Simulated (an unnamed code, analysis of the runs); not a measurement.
# Scatterers in a linear C chain, part 5 of 6

Aim: how strongly do single defects scatter electrons in this chain?

unnamed code; DFT PBE, plane waves, PAW; relaxation of a chain's period (the session's first sound run).

So far, transmission at the energy nearest the Fermi level, one spin: step 5 (transmission, 17 atoms, defect S placed at the side, top site) 0.485; step 8 (the open system, 16 atoms, defect one C replaced by Ag) 0.267.

**10. Relaxing the junction, 17 atoms, defect Cl placed at the side, top site**

This step: DFT PBE, plane waves, PAW; relaxation of a junction in a chain, ends held (unnamed code).

System of this step: linear C chain, Cl placed at the side, top site. The cell holds 17 atoms: 16 C and 1 Cl. Its edges and angles: a = 7.500 Å, b = 7.500 Å, c = 20.520 Å, α = 90.0°, β = 90.0°, γ = 90.0°. Regions: held atoms, 7 atoms (7 C); free atoms, 10 atoms (9 C and 1 Cl). Vacuum lies along a and b. The structure's axis is c.

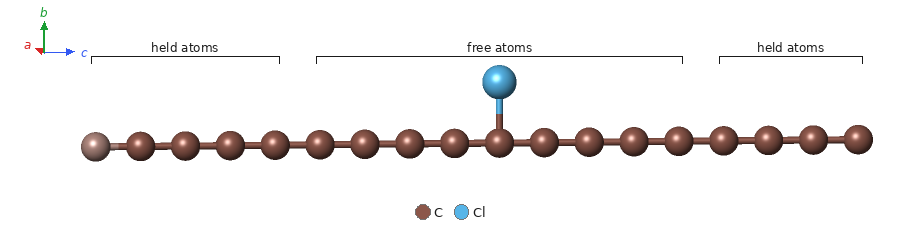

The cell of this step (carbon brown, chlorine blue). Some periodic images of atoms are drawn too.

10 atoms at the defect are free to relax, while 7 stay where the perfect chain has them, so that the ends still repeat as a lead.

The input, input.yaml:

```yaml
crystal:
  lattice:
    - [7.5, 0.0, 0.0]
    - [0.0, 7.5, 0.0]
    - [0.0, 0.0, 20.5202488107]
  atoms:
    - { symbol: C, position: [0.5, 0.5, 0.0] }
    - { symbol: C, position: [0.5, 0.5, 0.0625] }
    - { symbol: C, position: [0.5, 0.5, 0.125] }
    - { symbol: C, position: [0.5, 0.5, 0.1875] }
    - { symbol: C, position: [0.5, 0.5, 0.25] }
    - { symbol: C, position: [0.5, 0.5, 0.3125] }
    - { symbol: C, position: [0.5, 0.5, 0.375] }
    - { symbol: C, position: [0.5, 0.5, 0.4375] }
    - { symbol: C, position: [0.5, 0.5, 0.5] }
    - { symbol: C, position: [0.5, 0.5, 0.5625] }
    - { symbol: C, position: [0.5, 0.5, 0.625] }
    - { symbol: C, position: [0.5, 0.5, 0.6875] }
    - { symbol: C, position: [0.5, 0.5, 0.75] }
    - { symbol: C, position: [0.5, 0.5, 0.8125] }
    - { symbol: C, position: [0.5, 0.5, 0.875] }
    - { symbol: C, position: [0.5, 0.5, 0.9375] }
    - { symbol: Cl, position: [0.5, 0.730213333, 0.5] }
kpoints:
  mp_grid: { grid: [1, 1, 3] }
scf:
  occupations: { method: fermi_dirac, width: 0.05 }
hamiltonian:
  xc: pbe
relax:
  constraints: [{ sites: [0, 1, 2, 3, 13, 14, 15] }]
  f_tol: 0.03
  max_steps: 40
```

On the command line:

```sh
> dft run input.yaml --threads 4 --pin off --max-ram 8192MiB --backend cpu --events-out ev --progress --plain --runs-dir out
```

Numbers of over 12 decimals in the logs are rounded to 6 here.

Output:

```text
[...]
Crystal: 17 atoms, lattice volume = 1154.264 Å³
Basis set: ecut = 420 eV, 22613 PW (Γ), exchange–correlation on 108×108×288 points (8 copies of the dense FFT grid, shifted against one another)
Bands: 53, of which v1, the nominal top of the filled ones, is band 36 counted from 1 (35 counted from 0)
Symmetry: 4 space group operations
[...]
k-points: 2 of 3
[...]
SCF iter   1: F=—  HF=-5076.216343 eV  |F-HF|=—  |Δ(HF+E_count)|=         —  Δρ=5.12e-3  dr2=9.15e-1  ethr=1.77e-3  ⟨swp⟩=12.0  Hψ=676  notcnv=0  defer=8
[...]
SCF iter   8: F=-5076.120740 eV  HF=-5076.120745 eV  |F-HF|=4.71e-6  |Δ(HF+E_count)|=   1.46e-5  Δρ=2.72e-5  dr2=1.43e-5  ethr=3.17e-8  ⟨swp⟩=4.5  Hψ=341  notcnv=0
SCF 1 converged in 8 iterations: F = -5076.120740 eV  dr2 = 1.43e-5
[...]
relax step   1: F+E_penalty+E_count = -5076.12073990 eV  Δ(F+E_penalty+E_count) = +0.000e0 eV  max|allowed force component| = 6.385e0 eV/Å  Δτ_max = 0.0000 Å  (8 SCF iters, dr2 threshold 2.25e-5 eV, accepted)
[...]
SCF iter   8: F=-5077.116341 eV  HF=-5077.116342 eV  |F-HF|=7.35e-7  |Δ(HF+E_count)|=   9.88e-6  Δρ=1.34e-5  dr2=2.42e-6  ethr=2.01e-8  ⟨swp⟩=4.0  Hψ=264  notcnv=0
SCF 2 converged in 8 iterations: F = -5077.116341 eV  dr2 = 2.42e-6
[...]
relax step   2: F+E_penalty+E_count = -5077.11634116 eV  Δ(F+E_penalty+E_count) = -9.956e-1 eV  max|allowed force component| = 3.797e0 eV/Å  Δτ_max = 0.1903 Å  (8 SCF iters, dr2 threshold 1.00e-4 eV, accepted)
[...]
SCF iter   8: F=-5077.922975 eV  HF=-5077.923016 eV  |F-HF|=4.11e-5  |Δ(HF+E_count)|=   4.91e-6  Δρ=3.75e-5  dr2=5.20e-5  ethr=1.41e-7  ⟨swp⟩=3.0  Hψ=353  notcnv=0
SCF 3 converged in 8 iterations: F = -5077.922975 eV  dr2 = 5.20e-5
[...]
relax step   3: F+E_penalty+E_count = -5077.92297537 eV  Δ(F+E_penalty+E_count) = -8.066e-1 eV  max|allowed force component| = 2.129e0 eV/Å  Δτ_max = 0.1946 Å  (8 SCF iters, dr2 threshold 1.00e-4 eV, accepted)
[...]
relax step   4: F+E_penalty+E_count = -5078.35133333 eV  Δ(F+E_penalty+E_count) = -4.284e-1 eV  max|allowed force component| = 1.770e0 eV/Å  Δτ_max = 0.1949 Å  (7 SCF iters, dr2 threshold 1.00e-4 eV, accepted)
[...]
relax step   5: F+E_penalty+E_count = -5078.50907553 eV  Δ(F+E_penalty+E_count) = -1.577e-1 eV  max|allowed force component| = 1.004e0 eV/Å  Δτ_max = 0.1930 Å  (7 SCF iters, dr2 threshold 1.00e-4 eV, accepted)
[...]
relax step   6: F+E_penalty+E_count = -5078.59319726 eV  Δ(F+E_penalty+E_count) = -8.412e-2 eV  max|allowed force component| = 5.224e-1 eV/Å  Δτ_max = 0.2000 Å  (7 SCF iters, dr2 threshold 1.00e-4 eV, accepted)
[...]
relax step   7: F+E_penalty+E_count = -5078.61114506 eV  Δ(F+E_penalty+E_count) = -1.795e-2 eV  max|allowed force component| = 2.011e-1 eV/Å  Δτ_max = 0.1043 Å  (6 SCF iters, dr2 threshold 7.39e-5 eV, accepted)
[...]
relax step   8: F+E_penalty+E_count = -5078.61448801 eV  Δ(F+E_penalty+E_count) = -3.343e-3 eV  max|allowed force component| = 6.001e-2 eV/Å  Δτ_max = 0.0339 Å  (6 SCF iters, dr2 threshold 5.99e-6 eV, accepted)
SCF iter   1: F=—  HF=-5078.617327 eV  |F-HF|=—  |Δ(HF+E_count)|=         —  Δρ=9.98e-4  dr2=6.94e-3  ethr=1.05e-4  ⟨swp⟩=3.0  Hψ=229  notcnv=0  defer=17
[...]
SCF iter   9: F=-5078.614729 eV  HF=-5078.614729 eV  |F-HF|=9.15e-9  |Δ(HF+E_count)|=   2.78e-8  Δρ=1.02e-6  dr2=1.97e-8  ethr=1.41e-10  ⟨swp⟩=4.0  Hψ=314  notcnv=0
SCF 9 converged in 9 iterations: F = -5078.614729 eV  dr2 = 1.97e-8
relax step   9: F+E_penalty+E_count = -5078.61472858 eV  Δ(F+E_penalty+E_count) = -2.406e-4 eV  max|allowed force component| = 1.437e-2 eV/Å  Δτ_max = 0.0152 Å  (9 SCF iters, accepted)
SCF converged after 9 iterations
Free energy (F): -5078.614729 eV
[...]
Internal energy: -5078.522410 eV  (E = F + TS)
E sigma→0 (E₀):  -5078.568569 eV
Entropy (-TS):   -0.092319 eV (-5.431 meV/atom)
Fermi energy:    -3.681044 eV
[...]
--- Forces (eV/Å), atoms counted from 1 ---
  atom   1  C      0.00000000     0.00122847     0.00000000
  atom   2  C      0.00000000    -0.00612660    -0.34710644
  atom   3  C      0.00000000    -0.01639499     0.78432754
  atom   4  C      0.00000000     0.01694143     0.33213991
  atom   5  C      0.00000000     0.00175992     0.01292277
  atom   6  C     -0.00000000    -0.00013932    -0.01437057
  atom   7  C      0.00000000    -0.00009789     0.00925777
  atom   8  C      0.00000000     0.00011512     0.00379768
  atom   9  C      0.00000000     0.00472706     0.00000000
  atom  10  C     -0.00000000     0.00011512    -0.00379768
  atom  11  C      0.00000000    -0.00009789    -0.00925777
  atom  12  C      0.00000000    -0.00013932     0.01437057
  atom  13  C      0.00000000     0.00175992    -0.01292277
  atom  14  C      0.00000000     0.01694143    -0.33213991
  atom  15  C     -0.00000000    -0.01639499    -0.78432754
  atom  16  C      0.00000000    -0.00612660     0.34710644
  atom  17  Cl     0.00000000     0.00199505     0.00000000
  max |Σ_I F_I| component: 6.59e-5 eV/Å
--- Relaxed structure (9 steps of the walk, 9 accepted, 0 SCFs on fresh bases) ---
  F+E_penalty+E_count = -5078.61472858 eV   max|allowed force component| = 1.437e-2 eV/Å
  atoms:
    - { symbol: C, position: [0.5, 0.5, 0.0] }
    - { symbol: C, position: [0.5, 0.5, 0.0625] }
    - { symbol: C, position: [0.5, 0.5, 0.125] }
    - { symbol: C, position: [0.5, 0.5, 0.1875] }
    - { symbol: C, position: [0.5, 0.503323, 0.251125] }
    - { symbol: C, position: [0.5, 0.509411, 0.313412] }
    - { symbol: C, position: [0.5, 0.526919, 0.377248] }
    - { symbol: C, position: [0.5, 0.549029, 0.438466] }
    - { symbol: C, position: [0.5, 0.620501, 0.5] }
    - { symbol: C, position: [0.5, 0.549029, 0.561534] }
    - { symbol: C, position: [0.5, 0.526919, 0.622752] }
    - { symbol: C, position: [0.5, 0.509411, 0.686588] }
    - { symbol: C, position: [0.5, 0.503323, 0.748875] }
    - { symbol: C, position: [0.5, 0.5, 0.812500] }
    - { symbol: C, position: [0.5, 0.5, 0.875] }
    - { symbol: C, position: [0.5, 0.5, 0.937500] }
    - { symbol: Cl, position: [0.5, 0.861063, 0.5] }
```

Wall time 26 s (4 threads of Arm Neoverse V1, shared host); peak memory 1 GiB.

This run has no spin polarisation although its electron count is odd.

The steps of the relaxation:

| step | energy less that of the first step (eV) | largest force component (eV/Å) |
| --- | --- | --- |
| 1 | 0.0000 | 6.3853 |
| 2 | -0.9956 | 3.7974 |
| 3 | -1.8022 | 2.1289 |
| 4 | -2.2306 | 1.7698 |
| 5 | -2.3883 | 1.0036 |
| 6 | -2.4725 | 0.5224 |
| 7 | -2.4904 | 0.2011 |
| 8 | -2.4937 | 0.0600 |
| 9 | -2.4940 | 0.0144 |

Forces are held to the 4 operations that the run works with; a distortion that breaks them can't arise in this run.

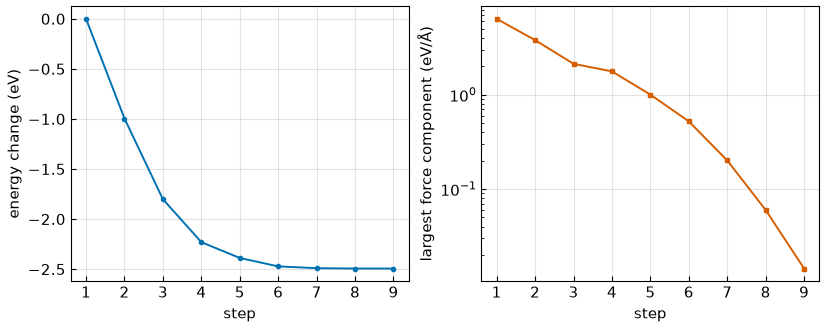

Energy and largest force along the relaxation.

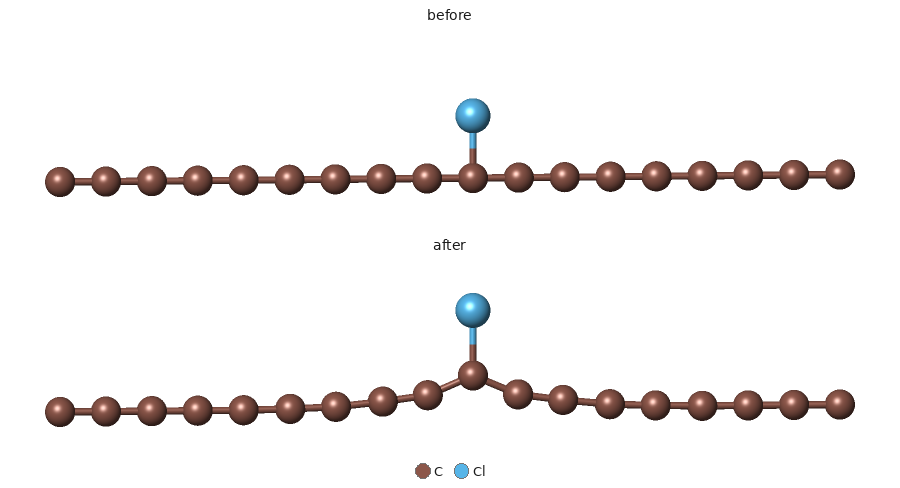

Before and after, at one scale.

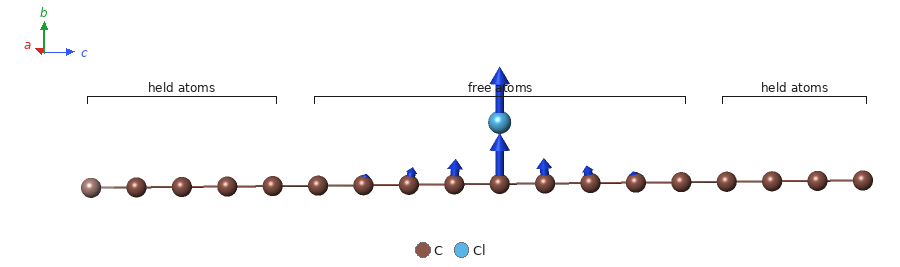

Displacements in the relaxation, exaggerated; the longest in the cell stands for 0.98 Å. Some periodic images of atoms are drawn too.

The atoms that moved most (Å):

| atom | dx | dy | dz | length |
| --- | --- | --- | --- | --- |
| Cl17 | 0.000 | 0.981 | 0.000 | 0.981 |
| C9 | 0.000 | 0.904 | 0.000 | 0.904 |
| C10 | 0.000 | 0.368 | -0.020 | 0.368 |
| C8 | 0.000 | 0.368 | 0.020 | 0.368 |
| C11 | 0.000 | 0.202 | -0.046 | 0.207 |
| C7 | 0.000 | 0.202 | 0.046 | 0.207 |
| C6 | 0.000 | 0.071 | 0.019 | 0.073 |
| C12 | 0.000 | 0.071 | -0.019 | 0.073 |

Numbers from this step:

```
energy at zero smearing : -5078.5686 eV
```

The largest force component on a free atom ends at 0.014 eV/Å, under the limit of 0.03. Cl ends nearest to C at 1.80 Å. 1 atom of the wire itself, hydrogen apart, moved by over 0.45 Å, up to 0.90 Å.

**11. Transmission between the leads, 17 atoms, defect Cl placed at the side, top site**

This step: DFT PBE, plane waves, PAW; transmission of a junction in a chain (unnamed code).

The transmission is computed for this geometry in the same way.

The input, input.yaml:

```yaml
crystal:
  lattice:
    - [7.5, 0.0, 0.0]
    - [0.0, 7.5, 0.0]
    - [0.0, 0.0, 20.5202488107]
  atoms:
    - { symbol: C, position: [0.5, 0.5, 0.0] }
    - { symbol: C, position: [0.5, 0.5, 0.0625] }
    - { symbol: C, position: [0.5, 0.5, 0.125] }
    - { symbol: C, position: [0.5, 0.5, 0.1875] }
    - { symbol: C, position: [0.5, 0.5033233969, 0.2511250601] }
    - { symbol: C, position: [0.5, 0.5094110271, 0.3134120164] }
    - { symbol: C, position: [0.5, 0.5269188345, 0.3772483489] }
    - { symbol: C, position: [0.5, 0.5490286033, 0.4384661272] }
    - { symbol: C, position: [0.5, 0.620501278, 0.5] }
    - { symbol: C, position: [0.5, 0.5490286033, 0.5615338728] }
    - { symbol: C, position: [0.5, 0.5269188345, 0.6227516511] }
    - { symbol: C, position: [0.5, 0.5094110271, 0.6865879836] }
    - { symbol: C, position: [0.5, 0.5033233969, 0.7488749399] }
    - { symbol: C, position: [0.5, 0.5, 0.8125] }
    - { symbol: C, position: [0.5, 0.5, 0.875] }
    - { symbol: C, position: [0.5, 0.5, 0.9375] }
    - { symbol: Cl, position: [0.5, 0.8610631104, 0.5] }
kpoints:
  mp_grid: { grid: [1, 1, 6] }
scf:
  occupations: { method: fermi_dirac, width: 0.05 }
hamiltonian:
  xc: pbe
output:
  transmission:
    e_range: [-2, 2]
    de: 0.035
    kmesh: [1, 1]
    reduced_basis: true
    leads: [[15, 0]]
  dos: { projected: true, e_range: [-4, 3] }
  write_potential: true
  write_density: true
  volumetric_format: npy
```

Output:

```text
[...]
Crystal: 17 atoms, lattice volume = 1154.264 Å³
Basis set: ecut = 420 eV, 22613 PW (Γ)
Bands: 53, of which v1, the nominal top of the filled ones, is band 36 counted from 1 (35 counted from 0)
Symmetry: 4 space group operations
[...]
k-points: 4 of 6
[...]
SCF iter   1: F=—  HF=-5078.650561 eV  |F-HF|=—  |Δ(HF+E_count)|=         —  Δρ=3.40e-3  dr2=8.99e-2  ethr=1.77e-3  ⟨swp⟩=13.0  Hψ=1373  notcnv=0  defer=18
[...]
SCF iter  10: F=-5078.657858 eV  HF=-5078.657858 eV  |F-HF|=2.20e-8  |Δ(HF+E_count)|=   5.45e-8  Δρ=9.18e-7  dr2=3.30e-8  ethr=1.41e-10  ⟨swp⟩=24.0  Hψ=1208  notcnv=0
SCF 1 converged in 10 iterations: F = -5078.657858 eV  dr2 = 3.30e-8
[...]
transmission: 26 of 156 steps passed
transmission: 52 of 156 steps passed
[...]
transmission: 156 of 156 steps passed
[...]
SCF converged after 10 iterations
Free energy (F): -5078.657858 eV
[...]
Internal energy: -5078.586307 eV  (E = F + TS)
E sigma→0 (E₀):  -5078.622083 eV
Entropy (-TS):   -0.071551 eV (-4.209 meV/atom)
Fermi energy:    -3.683268 eV
[...]
--- Band table (eV) ---
  k-point 0: bands = [... 32 lower, -5.5940, -4.9676, -3.6654, -3.6530, -3.5873, -2.5527, -1.0654, -0.7947, ... 13 higher]
  k-point 1: bands = [... 32 lower, -5.4457, -4.9250, -4.0581, -3.6434, -3.2435, -2.4724, -1.4118, -0.9844, ... 13 higher]
  k-point 2: bands = [... 32 lower, -5.1670, -4.8418, -4.4323, -3.7488, -2.8183, -2.3009, -1.8665, -1.2589, ... 13 higher]
  k-point 3: bands = [... 32 lower, -4.9312, -4.7998, -4.6962, -3.8002, -2.4865, -2.2097, -2.1989, -1.3935, ... 13 higher]
--- Transmission ---
  basis      : 497 plane waves across, 26 finite elements along
  points     : 1, standing for a mesh of 1 x 1
[...]
filled         : 11.9 meV under the level at which it is neutral
    channels       : 2.000000e0 a spin
[...]
junction   : crystal 0 to crystal 0, 0.11 to 19.35 Å
    transmission   : 1.066433e0 a spin
[...]
conductance    : 1.4689e14 S/m² at 300 K (1.4689e14 on every other energy)
[...]
resistance     : 3.1779e-3 Ω µm² beyond half of each lead's own
```

Elapsed: 20 s, on 4 threads; peak memory 1.3 GiB.

Numbers from this step:

* energy at zero smearing: -5078.6221 eV
* transmission at the energy nearest the Fermi level, one spin: 1.066
* step of the lead's Hamiltonian: 6.5 meV
* conductance of the junction: 1.066 G₀

Table of transmission, one spin by energy, zero at the Fermi level:

| energy (eV) | transmission, one spin |
| --- | --- |
| -2.0000 | 0.735 |
| -1.7550 | 0.819 |
| -1.5100 | 0.875 |
| -1.2650 | 0.920 |
| -0.9850 | 0.967 |
| -0.7400 | 1.00 |
| -0.4950 | 1.03 |
| -0.2500 | 1.06 |
| -0.0050 | 1.07 |
| 0.2400 | 1.07 |
| 0.4850 | 1.07 |
| 0.7650 | 1.06 |
| 1.0100 | 1.06 |
| 1.2550 | 1.07 |
| 1.5000 | 1.10 |
| 1.7450 | 1.14 |

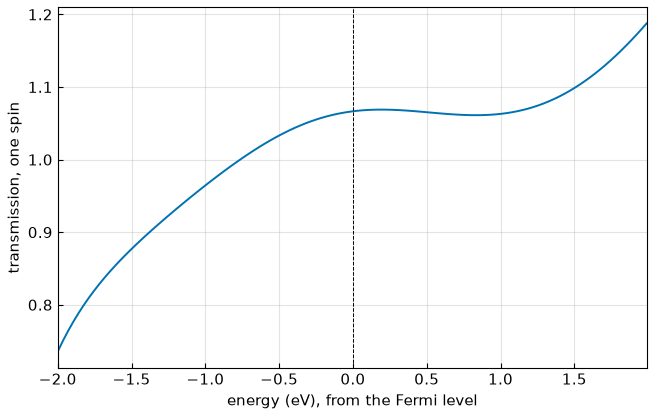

Transmission, one spin against energy.

The open channels of the lead, one spin stays at 2 for energy from -2 to 1.99 eV.

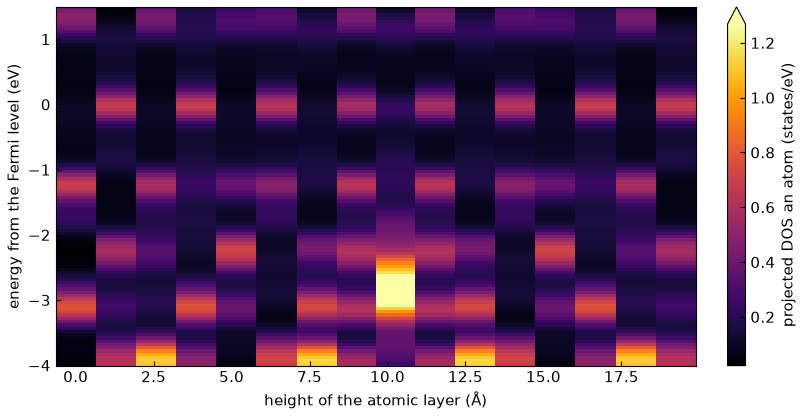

Projected DOS an atom over height of the atomic layer and energy from the Fermi level. Layers: C C C C C C C C CCl C C C C C C C (hydrogen named only where alone); broadened by a Gaussian of 0.15 eV, since few k-points sample the long cell.

The conductance is 1.07 G₀, with 2 channels a spin open in the lead. The lead's Hamiltonian steps by 6.5 meV, which the program lets pass, though it counts in the error estimate.

**12. Conductance and thermopower from T(E), 17 atoms (run 2)**

This step: Landauer integrals over the computed T(E), interpolated linearly between its energies (analysis of the runs above).

Numbers from this step:

| Property | Result |
| --- | --- |
| conductance at 300 K, interpolated from T(E) | 1.066 G₀ |
| thermopower at 300 K | -0.1765 μV/K |
| Lorenz number over L0 | 0.9989 |

T(E) held rigid; rough near sharp steps of T(E). Table of conductance at 300 K by shift of the leads' level:

| shift of the leads' level (eV) | conductance at 300 K (G₀) |
| --- | --- |
| -1.50 | 0.877 |
| -1.25 | 0.923 |
| -1.00 | 0.964 |
| -0.75 | 1.00 |
| -0.50 | 1.03 |
| -0.25 | 1.05 |
| 0.00 | 1.07 |
| 0.25 | 1.07 |
| 0.50 | 1.07 |
| 0.75 | 1.06 |
| 1.00 | 1.06 |
| 1.25 | 1.07 |
| 1.50 | 1.10 |

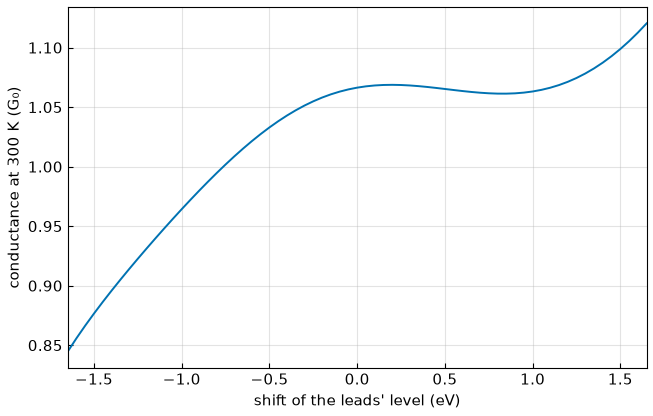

Conductance at 300 K, plotted against shift of the leads' level.

T(E) held rigid; rough near sharp steps of T(E). Table of thermopower at 300 K by shift of the leads' level:

| shift of the leads' level (eV) | thermopower at 300 K (μV/K) |
| --- | --- |
| -1.50 | -1.66 |
| -1.25 | -1.38 |
| -1.00 | -1.21 |
| -0.75 | -1.02 |
| -0.50 | -0.763 |
| -0.25 | -0.464 |
| 0.00 | -0.176 |
| 0.25 | 0.0359 |
| 0.50 | 0.120 |
| 0.75 | 0.0521 |
| 1.00 | -0.159 |
| 1.25 | -0.476 |
| 1.50 | -0.840 |

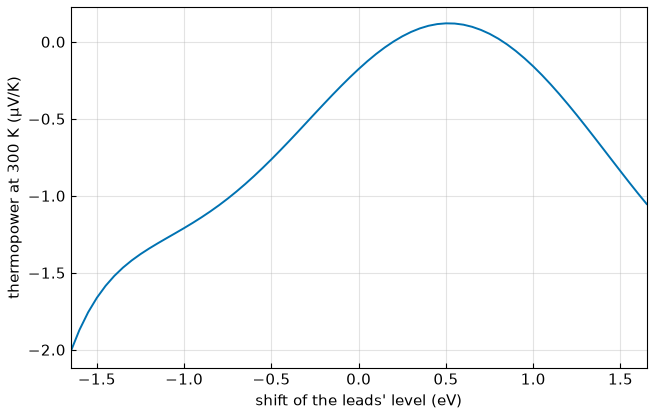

Thermopower at 300 K against shift of the leads' level.

The two levels move by half the bias each and T(E) is held rigid. Current from the zero-bias T(E) against bias:

| bias (V) | current from the zero-bias T(E) (μA) |
| --- | --- |
| 0.000 | 0 |
| 0.100 | 8.26 |
| 0.200 | 16.5 |
| 0.300 | 24.8 |
| 0.400 | 33.0 |
| 0.500 | 41.3 |
| 0.600 | 49.5 |
| 0.700 | 57.7 |
| 0.800 | 65.9 |
| 0.900 | 74.0 |
| 1.000 | 82.2 |
| 1.100 | 90.3 |
| 1.200 | 98.4 |
| 1.300 | 106 |
| 1.400 | 114 |
| 1.500 | 122 |
| 1.600 | 130 |
| 1.700 | 138 |
| 1.800 | 146 |
| 1.900 | 154 |
| 2.000 | 162 |

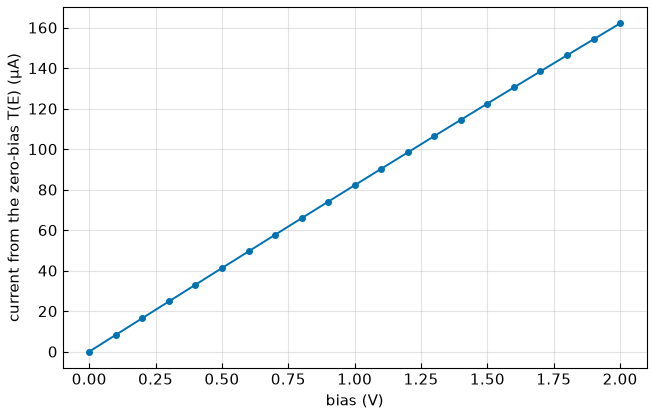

Current from the zero-bias T(E), plotted against bias.

The thermopower is -0.176 μV/K. The Lorenz ratio is 1.00, where the Wiedemann-Franz law gives 1. Moving the level by up to 0.1 eV either way gives -0.29 to -0.079 μV/K.

[end of part 5 of 6]

[Logs are printed without paths, hosts, clocks, repeated set-up lines and the standing remarks that a program may print on its own settings, such as how far it seeks lower states.]

[Hosts, paths, dates, database ids (printed as entryN), source tags and the programs' standing remarks are cut or masked in the printed files.]
